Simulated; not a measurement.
# Amorphous As2Se3: valence band and core levels, part 4 of 7

How wide do site differences make the core lines of amorphous As2Se3?

DFT, PBE, plane-wave PAW, scalar-relativistic; PAW set soft_1.

So far. Step 4 (Dynamics at 880 K): Beyond half the shortest lattice vector, 5.0 Å, g(r) counts periodic images.

## 5. Dynamics at 300 K

A short run with the thermostat set to 300 K, starting from rest and too brief to equilibrate, lets it settle further; the cutoff and mesh are cut down, since only a plausible structure is wanted.

Input file input.yaml:

```yaml
crystal:
  lattice:
    - [9.9238207262, 0.0, 0.0]
    - [0.0, 9.9238207262, 0.0]
    - [0.0, 0.0, 9.9238207262]
  atoms:
    - { symbol: As, position: [0.5136882839, 1.1092417871, 0.6429993338] }
    - { symbol: As, position: [0.2969867662, 0.4066439898, 0.9113089581] }
    - { symbol: As, position: [-0.1702432038, 0.9673796824, 0.7860045189] }
    - { symbol: As, position: [0.553150392, 0.439325176, 0.3723715866] }
    - { symbol: As, position: [0.1645577335, 0.5127284957, 0.6049496635] }
    - { symbol: As, position: [0.4750774041, 0.9827888616, 0.100400211] }
    - { symbol: As, position: [0.0652164309, 0.6810127232, -0.0013532377] }
    - { symbol: As, position: [0.835405195, 0.6948277496, 0.6032399885] }
    - { symbol: As, position: [0.5770205492, 0.3807207285, 0.0944360317] }
    - { symbol: As, position: [0.0861175581, 0.0281715466, 0.9036399418] }
    - { symbol: As, position: [0.7511122073, 0.2368269014, 0.6127712973] }
    - { symbol: As, position: [0.3699115493, 0.5951634196, 0.7264564956] }
    - { symbol: As, position: [0.3453658873, 0.2688859795, 0.3029643206] }
    - { symbol: As, position: [0.7556752929, 0.6766753684, 0.2831057634] }
    - { symbol: Se, position: [0.7022772612, 0.6624282155, 1.044483554] }
    - { symbol: Se, position: [-0.0094724248, 1.1864205514, 0.5687821724] }
    - { symbol: Se, position: [0.5199299154, 0.4517843228, 0.638458167] }
    - { symbol: Se, position: [-0.1983796522, 0.4341552261, 0.0590082385] }
    - { symbol: Se, position: [0.2902704651, 0.5430429701, 1.0956117168] }
    - { symbol: Se, position: [0.4978468086, 0.674168749, 0.3593549131] }
    - { symbol: Se, position: [0.5433047833, 0.9805609897, 0.4298379335] }
    - { symbol: Se, position: [0.253925022, 0.8489312336, -0.1279223172] }
    - { symbol: Se, position: [0.5593127077, 0.9113306065, 0.7688744488] }
    - { symbol: Se, position: [0.0577283509, 0.4060124064, 0.8117896683] }
    - { symbol: Se, position: [-0.0583744476, 0.2072515517, 0.3331227539] }
    - { symbol: Se, position: [0.2765382053, 0.1014006819, 0.4878501073] }
    - { symbol: Se, position: [0.0724662519, 0.7400418165, 0.6335189213] }
    - { symbol: Se, position: [0.7715591496, 0.8998279699, 0.3902791486] }
    - { symbol: Se, position: [0.6507152239, 0.1568084341, 0.131088018] }
    - { symbol: Se, position: [-0.1127244115, -0.1065699026, 1.0330563354] }
    - { symbol: Se, position: [0.7615524229, 0.1846265613, 0.8389490468] }
    - { symbol: Se, position: [1.1048556273, 0.3686239902, 0.2854984391] }
    - { symbol: Se, position: [0.0598706951, 0.7436032351, 0.2499726455] }
    - { symbol: Se, position: [0.8310537041, 0.507189175, 0.4590944042] }
    - { symbol: Se, position: [0.286857208, 0.1320463595, 0.1042592462] }
kpoints:
  mp_grid: { grid: [1, 1, 1] }
scf:
  occupations: { method: fermi_dirac, width: 0.1 }
  n_extra_bands: 23
hamiltonian:
  xc: pbe
  pseudopotentials: { kind: paw, paw: { folder: soft_1 } }
output:
  forces: true
basis:
  ecutwfc: 320
md:
  timestep: 2.5
  n_steps: 264
  ensemble: nvt_langevin
  temperature: 300
  seed: 1
```

The run is started by

```bash
$ dft run input.yaml --threads 8 --pin off --max-ram 23552MiB --backend cpu --events-out ev --progress --plain --runs-dir out
```

Numbers of over 12 decimals in the logs are rounded to 6 here.

Output:

```text
[...]
Crystal: 35 atoms, lattice volume = 977.320 Å³
Basis set: ecut = 320 eV, 12797 PW (Γ), exchange–correlation on 120×120×120 points (8 copies of the dense FFT grid, shifted against one another)
Bands: 296, of which v1, the nominal top of the filled ones, is band 273 counted from 1 (272 counted from 0)
Symmetry: 1 space group operations
k-points: 1
[...]
SCF iter   1: F=—  HF=-182838.231618 eV  |F-HF|=—  |Δ(HF+E_count)|=         —  Δρ=3.35e-2  dr2=4.66e1  ethr=3.10e-3  ⟨swp⟩=5.0  Hψ=1044  notcnv=0
[...]
SCF iter  12: F=-182830.974019 eV  HF=-182830.974019 eV  |F-HF|=8.06e-9  |Δ(HF+E_count)|=  5.24e-10  Δρ=7.33e-7  dr2=1.18e-8  ethr=6.41e-12  ⟨swp⟩=5.0  Hψ=1107  notcnv=0
SCF 1 converged in 12 iterations: F = -182830.974019 eV  dr2 = 1.18e-8
[...]
md step     0: t =     0.00 fs  T =     0.0 K  F+E_penalty+E_count = -182830.97401873 eV  E_kin = 0.000000 eV  (12 SCF iters)
[...]
SCF iter   6: F=-182830.989634 eV  HF=-182830.989634 eV  |F-HF|=3.67e-9  |Δ(HF+E_count)|=   2.68e-9  Δρ=4.86e-7  dr2=4.89e-9  ethr=6.41e-12  ⟨swp⟩=4.0  Hψ=978  notcnv=0
SCF 2 converged in 6 iterations: F = -182830.989634 eV  dr2 = 4.89e-9
md step     1: t =     2.50 fs  T =    18.0 K  F+E_penalty+E_count = -182830.98963434 eV  E_kin = 0.081237 eV  (6 SCF iters)
[...]
SCF iter   6: F=-182831.035472 eV  HF=-182831.035472 eV  |F-HF|=2.37e-8  |Δ(HF+E_count)|=   2.45e-8  Δρ=1.24e-6  dr2=3.26e-8  ethr=6.41e-12  ⟨swp⟩=4.0  Hψ=1184  notcnv=0
SCF 3 converged in 6 iterations: F = -182831.035472 eV  dr2 = 3.26e-8
md step     2: t =     5.00 fs  T =    44.3 K  F+E_penalty+E_count = -182831.03547174 eV  E_kin = 0.200465 eV  (6 SCF iters)
[... from here on, the SCF cycles and remarks between the steps are left out ...]
md step     3: t =     7.50 fs  T =    72.5 K  F+E_penalty+E_count = -182831.10671358 eV  E_kin = 0.328125 eV  (7 SCF iters)
md step     4: t =    10.00 fs  T =   105.4 K  F+E_penalty+E_count = -182831.20188307 eV  E_kin = 0.476912 eV  (7 SCF iters)
md step     5: t =    12.50 fs  T =   128.6 K  F+E_penalty+E_count = -182831.31897436 eV  E_kin = 0.581772 eV  (6 SCF iters)
md step     6: t =    15.00 fs  T =   184.3 K  F+E_penalty+E_count = -182831.45551882 eV  E_kin = 0.833843 eV  (6 SCF iters)
md step     7: t =    17.50 fs  T =   224.8 K  F+E_penalty+E_count = -182831.60610586 eV  E_kin = 1.017055 eV  (5 SCF iters)
md step     8: t =    20.00 fs  T =   264.7 K  F+E_penalty+E_count = -182831.76378778 eV  E_kin = 1.197587 eV  (5 SCF iters)
md step     9: t =    22.50 fs  T =   294.8 K  F+E_penalty+E_count = -182831.92213430 eV  E_kin = 1.333668 eV  (5 SCF iters)
md step    10: t =    25.00 fs  T =   297.7 K  F+E_penalty+E_count = -182832.07287643 eV  E_kin = 1.346638 eV  (7 SCF iters)
md step    11: t =    27.50 fs  T =   308.1 K  F+E_penalty+E_count = -182832.21287560 eV  E_kin = 1.393916 eV  (6 SCF iters)
md step    12: t =    30.00 fs  T =   333.1 K  F+E_penalty+E_count = -182832.34280083 eV  E_kin = 1.506803 eV  (5 SCF iters)
md step    13: t =    32.50 fs  T =   361.0 K  F+E_penalty+E_count = -182832.46478313 eV  E_kin = 1.633302 eV  (6 SCF iters)
md step    14: t =    35.00 fs  T =   381.2 K  F+E_penalty+E_count = -182832.57680518 eV  E_kin = 1.724593 eV  (6 SCF iters)
md step    15: t =    37.50 fs  T =   371.3 K  F+E_penalty+E_count = -182832.67310568 eV  E_kin = 1.679876 eV  (5 SCF iters)
md step    16: t =    40.00 fs  T =   376.0 K  F+E_penalty+E_count = -182832.75108808 eV  E_kin = 1.700982 eV  (5 SCF iters)
md step    17: t =    42.50 fs  T =   396.7 K  F+E_penalty+E_count = -182832.81216441 eV  E_kin = 1.794756 eV  (5 SCF iters)
md step    18: t =    45.00 fs  T =   396.1 K  F+E_penalty+E_count = -182832.85784024 eV  E_kin = 1.791904 eV  (5 SCF iters)
md step    19: t =    47.50 fs  T =   398.7 K  F+E_penalty+E_count = -182832.88936107 eV  E_kin = 1.803731 eV  (5 SCF iters)
md step    20: t =    50.00 fs  T =   405.0 K  F+E_penalty+E_count = -182832.90986061 eV  E_kin = 1.832264 eV  (7 SCF iters)
md step    21: t =    52.50 fs  T =   396.4 K  F+E_penalty+E_count = -182832.92174331 eV  E_kin = 1.793429 eV  (5 SCF iters)
md step    22: t =    55.00 fs  T =   378.6 K  F+E_penalty+E_count = -182832.92443862 eV  E_kin = 1.712957 eV  (5 SCF iters)
md step    23: t =    57.50 fs  T =   373.0 K  F+E_penalty+E_count = -182832.91851060 eV  E_kin = 1.687517 eV  (5 SCF iters)
md step    24: t =    60.00 fs  T =   362.7 K  F+E_penalty+E_count = -182832.90675583 eV  E_kin = 1.640808 eV  (5 SCF iters)
md step    25: t =    62.50 fs  T =   357.7 K  F+E_penalty+E_count = -182832.89295738 eV  E_kin = 1.618084 eV  (5 SCF iters)
md step    26: t =    65.00 fs  T =   349.0 K  F+E_penalty+E_count = -182832.88203292 eV  E_kin = 1.579096 eV  (5 SCF iters)
md step    27: t =    67.50 fs  T =   358.1 K  F+E_penalty+E_count = -182832.87623007 eV  E_kin = 1.620162 eV  (5 SCF iters)
md step    28: t =    70.00 fs  T =   336.7 K  F+E_penalty+E_count = -182832.87542032 eV  E_kin = 1.523194 eV  (5 SCF iters)
md step    29: t =    72.50 fs  T =   334.6 K  F+E_penalty+E_count = -182832.88213504 eV  E_kin = 1.513637 eV  (5 SCF iters)
md step    30: t =    75.00 fs  T =   350.4 K  F+E_penalty+E_count = -182832.89462720 eV  E_kin = 1.585340 eV  (7 SCF iters)
md step    31: t =    77.50 fs  T =   325.3 K  F+E_penalty+E_count = -182832.91039258 eV  E_kin = 1.471744 eV  (6 SCF iters)
md step    32: t =    80.00 fs  T =   346.0 K  F+E_penalty+E_count = -182832.93150375 eV  E_kin = 1.565444 eV  (5 SCF iters)
md step    33: t =    82.50 fs  T =   335.7 K  F+E_penalty+E_count = -182832.95739045 eV  E_kin = 1.518935 eV  (5 SCF iters)
md step    34: t =    85.00 fs  T =   332.1 K  F+E_penalty+E_count = -182832.98504779 eV  E_kin = 1.502254 eV  (5 SCF iters)
md step    35: t =    87.50 fs  T =   354.2 K  F+E_penalty+E_count = -182833.01092691 eV  E_kin = 1.602441 eV  (5 SCF iters)
md step    36: t =    90.00 fs  T =   357.9 K  F+E_penalty+E_count = -182833.03124568 eV  E_kin = 1.619032 eV  (5 SCF iters)
md step    37: t =    92.50 fs  T =   367.2 K  F+E_penalty+E_count = -182833.04821611 eV  E_kin = 1.661034 eV  (6 SCF iters)
md step    38: t =    95.00 fs  T =   334.6 K  F+E_penalty+E_count = -182833.06443787 eV  E_kin = 1.513904 eV  (5 SCF iters)
md step    39: t =    97.50 fs  T =   336.5 K  F+E_penalty+E_count = -182833.07764123 eV  E_kin = 1.522326 eV  (6 SCF iters)
[...]
md step    80: t =   200.00 fs  T =   338.2 K  F+E_penalty+E_count = -182833.50292258 eV  E_kin = 1.530230 eV  (9 SCF iters)
md step    81: t =   202.50 fs  T =   353.9 K  F+E_penalty+E_count = -182833.51972800 eV  E_kin = 1.601051 eV  (6 SCF iters)
md step    82: t =   205.00 fs  T =   349.4 K  F+E_penalty+E_count = -182833.53007126 eV  E_kin = 1.580587 eV  (5 SCF iters)
md step    83: t =   207.50 fs  T =   338.9 K  F+E_penalty+E_count = -182833.53616641 eV  E_kin = 1.533377 eV  (6 SCF iters)
md step    84: t =   210.00 fs  T =   322.1 K  F+E_penalty+E_count = -182833.53816175 eV  E_kin = 1.457184 eV  (6 SCF iters)
md step    85: t =   212.50 fs  T =   328.2 K  F+E_penalty+E_count = -182833.53968329 eV  E_kin = 1.484725 eV  (5 SCF iters)
md step    86: t =   215.00 fs  T =   310.3 K  F+E_penalty+E_count = -182833.54685465 eV  E_kin = 1.403730 eV  (6 SCF iters)
md step    87: t =   217.50 fs  T =   330.2 K  F+E_penalty+E_count = -182833.56374874 eV  E_kin = 1.493888 eV  (6 SCF iters)
md step    88: t =   220.00 fs  T =   323.5 K  F+E_penalty+E_count = -182833.58295903 eV  E_kin = 1.463549 eV  (6 SCF iters)
md step    89: t =   222.50 fs  T =   301.5 K  F+E_penalty+E_count = -182833.60156022 eV  E_kin = 1.364063 eV  (6 SCF iters)
md step    90: t =   225.00 fs  T =   297.4 K  F+E_penalty+E_count = -182833.62442228 eV  E_kin = 1.345296 eV  (9 SCF iters)
SCF iter   1: F=—  HF=-182833.652668 eV  |F-HF|=—  |Δ(HF+E_count)|=         —  Δρ=8.42e-5  dr2=5.76e-5  ethr=1.34e-7  ⟨swp⟩=4.0  Hψ=955  notcnv=0
[...]
SCF iter   6: F=-182833.652625 eV  HF=-182833.652625 eV  |F-HF|=1.27e-8  |Δ(HF+E_count)|=   1.20e-8  Δρ=7.60e-7  dr2=1.57e-8  ethr=6.41e-12  ⟨swp⟩=5.0  Hψ=1116  notcnv=0
SCF 92 converged in 6 iterations: F = -182833.652625 eV  dr2 = 1.57e-8
md step    91: t =   227.50 fs  T =   316.5 K  F+E_penalty+E_count = -182833.65262518 eV  E_kin = 1.432022 eV  (6 SCF iters)
SCF iter   1: F=—  HF=-182833.684392 eV  |F-HF|=—  |Δ(HF+E_count
```

Wall time 10 min (8 threads of Arm Neoverse V1, shared host); peak memory 1.1 GiB.

The trajectory, sampled:

```
time (fs)  T (K)  potential (meV/atom)
      0.0      0                   0.0
     45.0    396                 -53.8
     87.5    354                 -58.2
    132.5    280                 -56.0
    175.0    319                 -67.2
    220.0    324                 -74.5
    265.0    403                 -78.2
    307.5    361                 -82.8
    352.5    336                 -83.7
    395.0    314                 -78.2
    440.0    250                 -78.8
    485.0    317                 -79.8
    527.5    354                 -88.7
    572.5    274                 -88.2
    615.0    262                 -91.7
    660.0    335                 -95.7
```

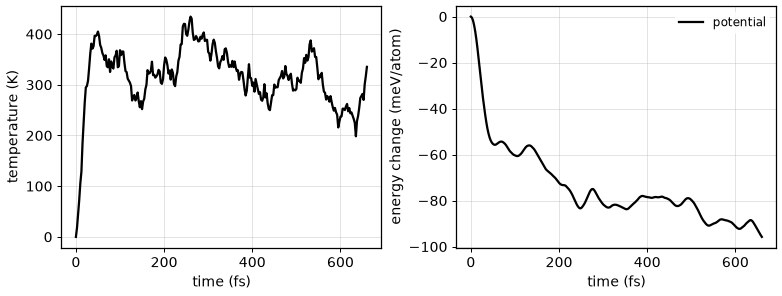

Temperature and energies against time.

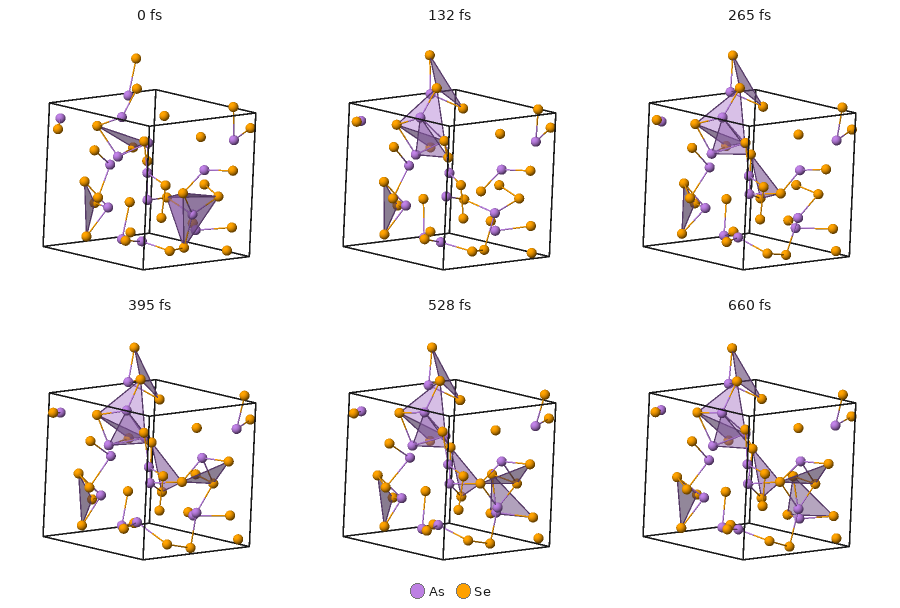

6 frames of the run. Bonds to atoms that aren't drawn are left out.

Mean square displacement at the end: As 0.17 Å², Se 0.22 Å².

Positions (Å) and forces (eV/Å) at 660.0 fs:

```xyz
35
Lattice="9.924 0.000 0.000 0.000 9.924 0.000 0.000 0.000 9.924" Properties=species:S:1:pos:R:3:forces:R:3 pbc="T T T"
As    5.211   10.818    6.034   -0.047    0.083    0.142
As    2.875    4.143    8.613    0.156    0.299    0.006
As   -1.678    9.709    8.105    0.380   -0.289   -0.327
As    5.620    4.257    4.155    0.234    0.160   -0.165
As    1.096    5.140    5.960   -0.034   -0.537    0.291
As    5.144    9.682    1.173   -0.967   -0.363    0.001
As    0.753    6.682    0.136   -0.066   -0.209   -0.334
As    7.820    7.009    5.818   -0.748    0.075    0.378
As    5.495    3.672    1.041    0.021    0.462    0.125
As    0.791    0.410    8.825   -0.345   -0.347    0.065
As    7.472    2.359    5.981    0.115   -0.209    0.516
As    3.209    6.118    7.072    0.149   -0.499   -0.148
As    3.372    2.341    3.012   -0.509   -0.299   -0.466
As    8.040    6.788    2.576   -0.763   -0.247   -0.243
Se    7.490    6.624    9.826    0.016    0.642   -0.057
Se   -0.069   11.697    5.764    0.014   -0.262    0.548
Se    5.352    4.797    6.491   -0.461    0.243    0.705
Se   -2.152    4.453    0.533   -0.241   -0.583    0.221
Se    2.806    5.476   10.674    0.385   -0.091   -0.146
Se    5.033    6.150    2.914   -0.047   -0.162   -0.157
Se    4.747    9.303    4.077    0.022   -0.050    0.179
Se    2.359    8.311   -0.807   -0.113    0.231   -0.138
Se    5.315    9.045    7.522   -0.001    0.004    0.120
Se    0.475    4.118    8.262   -0.087    0.068   -0.566
Se   -0.308    1.905    3.486    0.385    0.339   -1.036
Se    2.518    0.541    4.462    0.274    0.028   -0.191
Se    0.246    7.389    5.989    0.674    0.462    0.301
Se    7.512    8.763    4.046    0.088    0.145   -0.278
Se    6.629    1.551    1.425    0.344    0.408    0.351
Se   -0.941   -0.352   10.372    0.554   -0.050    0.289
Se    7.446    2.029    8.405   -0.318    0.365   -0.782
Se   11.225    3.643    2.770   -0.438   -0.400    0.042
Se    0.511    7.082    2.516    0.429    0.260    0.432
Se    8.116    4.871    4.641    0.285   -0.116   -0.298
Se    2.934    0.745    0.996    0.661    0.440    0.620
```

The pair distribution g(r) has structure finer than the step of the table below, so its rows give means over 0.25 Å, whole bins alone (the curve runs from 0.0375 to 5.96 Å). Peaks (Å: height): Se–Se 2.287: 1.57, 3.337: 1.74, 3.487: 2.22, 3.787: 2.58, 4.012: 1.86, 5.362: 1.66, 5.512: 1.86; Se–As 2.438: 8.98, 3.112: 2.09, 3.637: 2.03, 5.512: 1.71; As–As 2.587: 2.37, 3.188: 4.30, 3.562: 2.08, 3.862: 3.46, 4.312: 1.71, 5.287: 1.42, 5.737: 1.61.

From the last frames. Table of pair distribution g(r) by r; means over each step:

```
r (Å)  Se–Se  Se–As  As–As
 2.00      0      0      0
 2.25  0.511  0.872      0
 2.50  0.473   4.32   1.20
 2.75  0.163  0.579  0.682
 3.00  0.503  0.745  0.107
 3.25   1.28   1.07   1.72
 3.50   1.75   1.01   1.10
 3.75   1.83   1.10   1.60
 4.00   1.36  0.966  0.743
 4.25  0.715  0.837  0.847
 4.50  0.575  0.649  0.656
 4.75  0.636  0.686  0.949
 5.00  0.902  0.816  0.690
 5.25   1.28  0.978   1.11
 5.50   1.43   1.45   1.14
 5.75   1.05   1.22   1.08
```

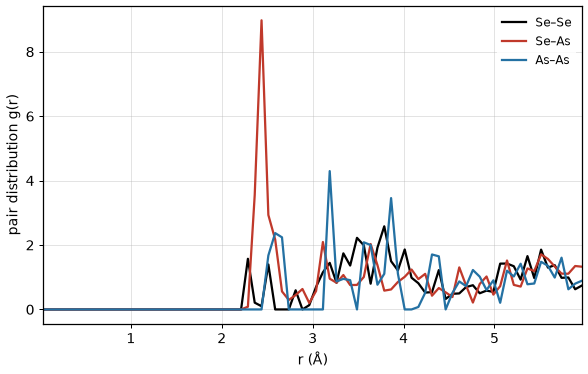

Pair distribution g(r), plotted against r.

Beyond half the shortest lattice vector, 5.0 Å, g(r) counts periodic images.

Numbers from this step:

| Quantity | Value |
| --- | --- |
| free energy | -182834.3252 eV |
| energy at zero smearing | -182834.2088 eV |
| smearing term TS | 0.2328 eV |
| Fermi energy | 6.542 eV |
| gap by band count | 0.2293 eV |

(Continued in part 5 of 7.)

[Logs are printed without paths, hosts, clocks, repeated set-up lines and the standing remarks that a program may print on its own settings, such as how far it seeks lower states.]

[Hosts, paths, dates, database ids (printed as entryN), source tags and the programs' standing remarks are cut or masked in the printed files.]

[Maps of the electrostatic potential energy from the program leave out the sawtooth potential of an applied field or a dipole correction, so their vacuum need not be flat; work functions include it.]
